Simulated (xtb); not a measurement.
## Run report: CH$_{2}$InNOSe, geometry relaxation (part 3 of 3)

CH$_{2}$InNOSe; GFN2-xTB, ALPB solvent chcl3 (xtb 6.7.1 later snapshot). The geometry comes from this level: GFN2-xTB.

Geometry of the input (Å):
```
Se -2.3873  1.9415  0.6583
In -0.3119  0.3906  0.4107
N  1.4798  -0.8253  0.4122
C  1.1574  -1.1913  -0.7569
O  0.1378  -0.8354  -1.4310
H  -1.9244  2.4213  1.9416
H  1.8487  -1.9013  -1.2349
```

## Log, continued
```
          ...................................................
          :                      SETUP                      :
          :.................................................:
          :  # basis functions                  34          :
          :  # atomic orbitals                  32          :
          :  # shells                           14          :
          :  # electrons                        26          :
          :  max. iterations                   250          :
          :  Hamiltonian                  GFN2-xTB          :
          :  restarted?                      false          :
          :  GBSA solvation                   true          :
          :  PC potential                    false          :
          :  electronic temp.          300.0000000     K    :
          :  accuracy                    1.0000000          :
          :  -> integral cutoff          0.2500000E+02      :
          :  -> integral neglect         0.1000000E-07      :
          :  -> SCF convergence          0.1000000E-05 Eh   :
          :  -> wf. convergence          0.1000000E-03 e    :
          :  Broyden damping             0.4000000          :
          :  net charge                          0          :
          :  unpaired electrons                  0          :
          ...................................................

 iter      E             dE          RMSdq      gap      omega  full diag
   1    -14.6648407 -0.146648E+02  0.126E-04    1.62       0.0  T
   2    -14.6648407  0.909495E-12  0.109E-04    1.62     346.3  T
   3    -14.6648407 -0.664357E-11  0.626E-05    1.62     604.2  T

   *** convergence criteria satisfied after 3 iterations ***

         #    Occupation            Energy/Eh            Energy/eV
      -------------------------------------------------------------
         1        2.0000           -0.7590359             -20.6544
       ...           ...                  ...                  ...
         7        2.0000           -0.5276161             -14.3572
         8        2.0000           -0.4897900             -13.3279
         9        2.0000           -0.4869559             -13.2507
        10        2.0000           -0.4248248             -11.5601
        11        2.0000           -0.4243473             -11.5471
        12        2.0000           -0.4064113             -11.0590
        13        2.0000           -0.4017276             -10.9316 (HOMO)
        14                         -0.3421887              -9.3114 (LUMO)
        15                         -0.2313463              -6.2953
        16                         -0.1904438              -5.1822
        17                         -0.1780086              -4.8439
        18                         -0.1453009              -3.9538
       ...                                ...                  ...
        32                          1.0416203              28.3439
      -------------------------------------------------------------
                  HL-Gap            0.0595389 Eh            1.6201 eV
             Fermi-level           -0.3719581 Eh          -10.1215 eV

 SCC (total)                   0 d,  0 h,  0 min,  0.003 sec
 SCC setup                      ...        0 min,  0.000 sec (  4.001%)
 Dispersion                     ...        0 min,  0.000 sec (  0.677%)
 classical contributions        ...        0 min,  0.000 sec (  0.207%)
 integral evaluation            ...        0 min,  0.001 sec ( 24.569%)
 iterations                     ...        0 min,  0.001 sec ( 23.865%)
 molecular gradient             ...        0 min,  0.001 sec ( 42.910%)
 printout                       ...        0 min,  0.000 sec (  3.318%)

         :::::::::::::::::::::::::::::::::::::::::::::::::::::
         ::                     SUMMARY                     ::
         :::::::::::::::::::::::::::::::::::::::::::::::::::::
         :: total energy             -14.574522961801 Eh    ::
         :: w/o Gsasa/hb/shift       -14.563919578040 Eh    ::
         :: gradient norm              0.000089936226 Eh/a0 ::
         :: HOMO-LUMO gap              1.620134860831 eV    ::
         ::.................................................::
         :: SCC energy               -14.664842059106 Eh    ::
         :: -> isotropic ES            0.060293884134 Eh    ::
         :: -> anisotropic ES         -0.000714448827 Eh    ::
         :: -> anisotropic XC          0.005357476463 Eh    ::
         :: -> dispersion             -0.004381764195 Eh    ::
         :: -> Gsolv                  -0.019322039636 Eh    ::
         ::    -> Gelec               -0.008718655876 Eh    ::
         ::    -> Gsasa               -0.014494403004 Eh    ::
         ::    -> Ghb                  0.000000000000 Eh    ::
         ::    -> Gshift               0.003891019244 Eh    ::
         :: repulsion energy           0.090319097306 Eh    ::
         :: add. restraining           0.000000000000 Eh    ::
         :: total charge               0.000000000000 e     ::
         :::::::::::::::::::::::::::::::::::::::::::::::::::::

           -------------------------------------------------
          |                Property Printout                |
           -------------------------------------------------

    * Orbital Energies and Occupations

         #    Occupation            Energy/Eh            Energy/eV
      -------------------------------------------------------------
         1        2.0000           -0.7590359             -20.6544
         2        2.0000           -0.7133901             -19.4123
         3        2.0000           -0.6539860             -17.7959
         4        2.0000           -0.6034002             -16.4194
         5        2.0000           -0.5588977             -15.2084
         6        2.0000           -0.5399288             -14.6922
         7        2.0000           -0.5276161             -14.3572
         8        2.0000           -0.4897900             -13.3279
         9        2.0000           -0.4869559             -13.2507
        10        2.0000           -0.4248248             -11.5601
        11        2.0000           -0.4243473             -11.5471
        12        2.0000           -0.4064113             -11.0590
        13        2.0000           -0.4017276             -10.9316 (HOMO)
        14                         -0.3421887              -9.3114 (LUMO)
        15                         -0.2313463              -6.2953
        16                         -0.1904438              -5.1822
        17                         -0.1780086              -4.8439
        18                         -0.1453009              -3.9538
        19                         -0.0533910              -1.4528
        20                         -0.0334687              -0.9107
        21                          0.0025152               0.0684
        22                          0.0196217               0.5339
        23                          0.0316933               0.8624
        24                          0.1148344               3.1248
       ...                                ...                  ...
        32                          1.0416203              28.3439
      -------------------------------------------------------------
                  HL-Gap            0.0595389 Eh            1.6201 eV
             Fermi-level           -0.3719581 Eh          -10.1215 eV

     #   Z          covCN         q      C6AA      α(0)
     1  34          1.774    -0.110   239.319    26.958
     2  49          2.987     0.380   265.963    30.772
     3   7          1.696    -0.317    28.918     7.948
     4   6          3.392     0.251    19.776     6.892
     5   8          1.507    -0.473    22.440     6.388
     6   1          0.925     0.185     1.179     1.698
     7   1          0.923     0.084     1.940     2.178

 Mol. C6AA /au·bohr⁶  :       2356.096986
 Mol. C8AA /au·bohr⁸  :     164958.961383
 Mol. α(0) /au        :         82.833935

Wiberg/Mayer (AO) data.
largest (>0.10) Wiberg bond orders for each atom

 ---------------------------------------------------------------------------
     #   Z sym  total        # sym  WBO       # sym  WBO       # sym  WBO
 ---------------------------------------------------------------------------
     1  34      2.199 --     6      0.913     2      0.827     3      0.385
     2  49      2.192 --     1      0.827     3      0.740     5      0.471
     3   7      3.124 --     4      1.697     2      0.740     1      0.385
                             5      0.286
     4   6      3.952 --     3      1.697     5      1.317     7      0.865
     5   8      2.146 --     4      1.317     2      0.471     3      0.286
     6   1      0.966 --     1      0.913
     7   1      0.924 --     4      0.865
 ---------------------------------------------------------------------------

Topologies differ in total number of bonds
Writing topology from bond orders to xtbtopo.mol

molecular dipole:
                 x           y           z       tot (Debye)
 q only:       -0.579       1.103       1.357
   full:       -0.229       0.605       0.942       2.904
molecular quadrupole (traceless):
                xx          xy          yy          xz          yz          zz
 q only:       -1.441      -3.433       2.634      -6.321       4.354      -1.193
  q+dip:       -4.107       0.427       2.614      -6.446       4.166       1.492
   full:       -5.818       2.743       3.146      -7.121       3.957       2.671

           -------------------------------------------------
          |                Geometry Summary                 |
           -------------------------------------------------

      molecular mass/u    :      237.8102007
   center of mass at/Å    :       -0.7352301       0.6754145       0.3447531
  moments of inertia/u·Å² :        0.6161202E+02   0.6314925E+03   0.6927129E+03
rotational constants/cm⁻¹ :        0.2736095E+00   0.2669490E-01   0.2433567E-01

 * 4 selected distances

     #   Z          #   Z                                           value/Å
     3   7          4   6                                         1.2668018
     4   6          5   8                                         1.2778431
     1  34          6   1                                         1.4467710 (max)
     4   6          7   1                                         1.1004020 (min)

 * 4 distinct bonds (by element types)

   Z      Z             #   av. dist./Å        max./Å        min./Å
   1 H    6 C           1     1.1004020     1.1004020     1.1004020
   6 C    7 N           1     1.2668018     1.2668018     1.2668018
   6 C    8 O           1     1.2778431     1.2778431     1.2778431
   1 H   34 Se          1     1.4467710     1.4467710     1.4467710

optimized geometry written to: xtbopt.xyz

           -------------------------------------------------
          | TOTAL ENERGY              -14.574522961801 Eh   |
          | GRADIENT NORM               0.000089936226 Eh/α |
          | HOMO-LUMO GAP               1.620134860831 eV   |
           -------------------------------------------------

------------------------------------------------------------------------
------------------------------------------------------------------------
 total:
 *  cpu-time:     0 d,  0 h,  0 min,  0.062 sec
 * ratio c/w:     1.000 speedup
 SCF:
 *  cpu-time:     0 d,  0 h,  0 min,  0.006 sec
 * ratio c/w:     1.000 speedup
 ANC optimizer:
 *  cpu-time:     0 d,  0 h,  0 min,  0.048 sec
 * ratio c/w:     1.000 speedup
```

## File xtbopt.xyz
```
7
 energy: -14.574522961801 gnorm: 0.000089936226 xtb: 6.7.1
Se          -2.31140867542387        1.95795808303261        0.58891165016782
In          -0.25222753346621        0.39213768664737        0.52755924717352
N            1.53860287466208       -0.84136653688015        0.38767343453413
C            1.15447982065730       -1.19672336571435       -0.76599786556107
O            0.08912134573107       -0.83583879353768       -1.37234464036849
H           -2.03712307553342        2.41769790339504        1.93299226727694
H            1.81856524337303       -1.89385497694285       -1.29880409322292
```

## Standard error
```
normal termination of xtb
```

## Trajectory as extended XYZ (Å, eV, eV/Å), 12 frames, from step=0 to step=11
```
7
Properties=species:S:1:pos:R:3 step=0 energy=-396.58407
Se   -2.3873    1.9415    0.6583
In   -0.3119    0.3906    0.4107
N     1.4798   -0.8253    0.4122
C     1.1574   -1.1913   -0.7569
O     0.1378   -0.8354   -1.4310
H    -1.9244    2.4213    1.9416
H     1.8487   -1.9013   -1.2349
7
Properties=species:S:1:pos:R:3 step=1 energy=-396.58845
Se   -2.3644    1.9327    0.6471
In   -0.3074    0.4040    0.4314
N     1.4816   -0.8261    0.4088
C     1.1566   -1.1936   -0.7588
O     0.1291   -0.8375   -1.4271
H    -1.9424    2.4215    1.9417
H     1.8469   -1.9010   -1.2431
7
Properties=species:S:1:pos:R:3 step=2 energy=-396.59067
Se   -2.3689    1.9488    0.6305
In   -0.2876    0.4101    0.4705
N     1.4983   -0.8311    0.4004
C     1.1603   -1.1992   -0.7632
O     0.1205   -0.8377   -1.4176
H    -1.9643    2.4161    1.9392
H     1.8417   -1.9070   -1.2598
7
Properties=species:S:1:pos:R:3 step=3 energy=-396.59162
Se   -2.3586    1.9487    0.6307
In   -0.2858    0.4047    0.4697
N     1.5036   -0.8310    0.3978
C     1.1616   -1.1992   -0.7649
O     0.1210   -0.8392   -1.4163
H    -1.9809    2.4255    1.9450
H     1.8392   -1.9096   -1.2620
7
Properties=species:S:1:pos:R:3 step=4 energy=-396.59181
Se   -2.3491    1.9499    0.6252
In   -0.2770    0.4060    0.4743
N     1.5101   -0.8338    0.3962
C     1.1577   -1.2041   -0.7631
O     0.1167   -0.8404   -1.4094
H    -1.9959    2.4275    1.9466
H     1.8376   -1.9051   -1.2699
7
Properties=species:S:1:pos:R:3 step=5 energy=-396.59125
Se   -2.3301    1.9548    0.6102
In   -0.2598    0.4073    0.4886
N     1.5219   -0.8426    0.3948
C     1.1610   -1.1951   -0.7676
O     0.1027   -0.8463   -1.3900
H    -2.0229    2.4241    1.9468
H     1.8272   -1.9023   -1.2829
7
Properties=species:S:1:pos:R:3 step=6 energy=-396.59247
Se   -2.3298    1.9567    0.6059
In   -0.2638    0.4008    0.4990
N     1.5273   -0.8359    0.3912
C     1.1597   -1.1955   -0.7669
O     0.1035   -0.8396   -1.3902
H    -2.0200    2.4195    1.9431
H     1.8231   -1.9059   -1.2821
7
Properties=species:S:1:pos:R:3 step=7 energy=-396.59281
Se   -2.3282    1.9566    0.6025
In   -0.2606    0.4017    0.5052
N     1.5285   -0.8369    0.3906
C     1.1563   -1.1989   -0.7650
O     0.1004   -0.8378   -1.3874
H    -2.0205    2.4173    1.9398
H     1.8242   -1.9018   -1.2857
7
Properties=species:S:1:pos:R:3 step=8 energy=-396.59290
Se   -2.3215    1.9575    0.5970
In   -0.2571    0.3983    0.5135
N     1.5334   -0.8375    0.3888
C     1.1556   -1.1980   -0.7654
O     0.0964   -0.8364   -1.3819
H    -2.0277    2.4166    1.9379
H     1.8210   -1.9004   -1.2900
7
Properties=species:S:1:pos:R:3 step=9 energy=-396.59296
Se   -2.3151    1.9578    0.5919
In   -0.2533    0.3955    0.5215
N     1.5365   -0.8400    0.3881
C     1.1548   -1.1970   -0.7657
O     0.0915   -0.8361   -1.3757
H    -2.0337    2.4165    1.9349
H     1.8194   -1.8965   -1.2951
7
Properties=species:S:1:pos:R:3 step=10 energy=-396.59297
Se   -2.3118    1.9584    0.5892
In   -0.2522    0.3930    0.5264
N     1.5385   -0.8408    0.3876
C     1.1545   -1.1969   -0.7660
O     0.0893   -0.8360   -1.3728
H    -2.0370    2.4170    1.9337
H     1.8186   -1.8946   -1.2981
7
Properties=species:S:1:pos:R:3 step=11 energy=-396.59297
Se   -2.3114    1.9580    0.5889
In   -0.2522    0.3921    0.5276
N     1.5386   -0.8414    0.3877
C     1.1545   -1.1967   -0.7660
O     0.0891   -0.8358   -1.3723
H    -2.0371    2.4177    1.9330
H     1.8186   -1.8939   -1.2988
```

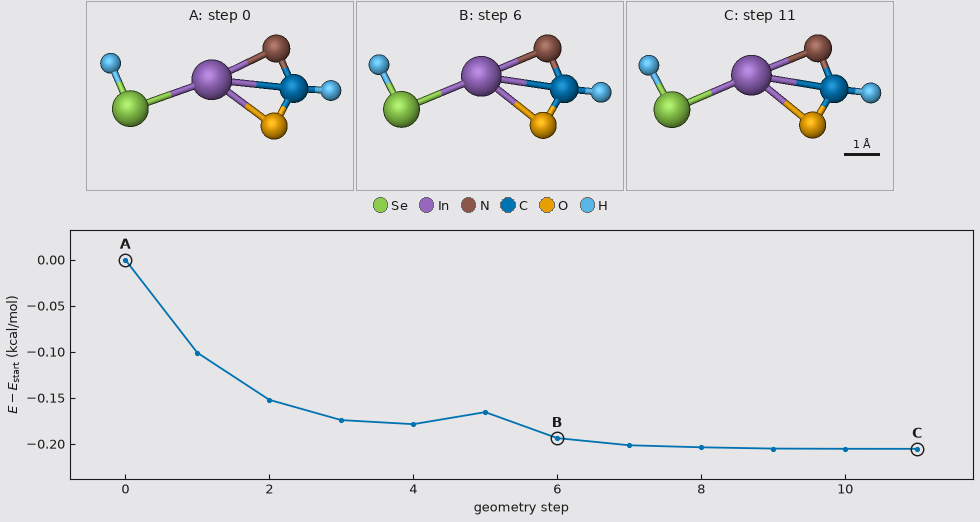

Frames of the relaxation (ball-and-stick view, seen at a tilt) above the curves, on which the letters mark them (steps are counted from 0).

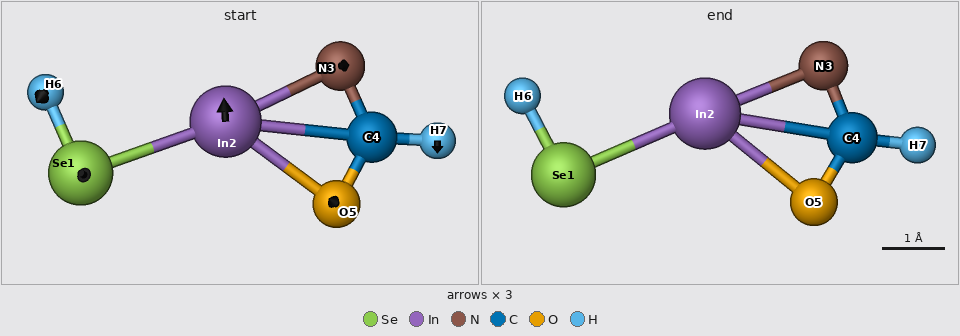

Before (left) and after (right) the relaxation, at one scale (ball-and-stick view, seen at a tilt). The black arrows give the displacements, magnified 3 times. In2 moves most after the best rigid fit: 0.13 Å. By element the largest moves are In 0.13 Å, H 0.11 Å, Se 0.10 Å, O 0.08 Å, N 0.07 Å, C 0.01 Å. Among the contacts that change: In2–C4 2.454 → 2.485 Å, In2–O5 2.258 → 2.288 Å, Se1–In2 2.603 → 2.588 Å, In2–N3 2.165 → 2.179 Å. Among the angles that change: Se1–In2–C4 155.0° → 148.2°, Se1–In2–O5 124.1° → 117.6°, Se1–In2–N3 173.9° → 176.4°. Over 11 geometry steps the energy falls by 0.21 kcal/mol. (Atoms are counted from 1 in the order of the input.)

## Key numbers

```csv
quantity,value
outcome,converged
electrons treated,26
total energy,−14.574523 hartree
dispersion energy,−0.004382 hartree
solvation energy,−0.019322 hartree
basis functions,34
HOMO,−10.93 eV
LUMO,−9.31 eV
dipole moment,2.90 D
peak memory,0.072 GiB
```
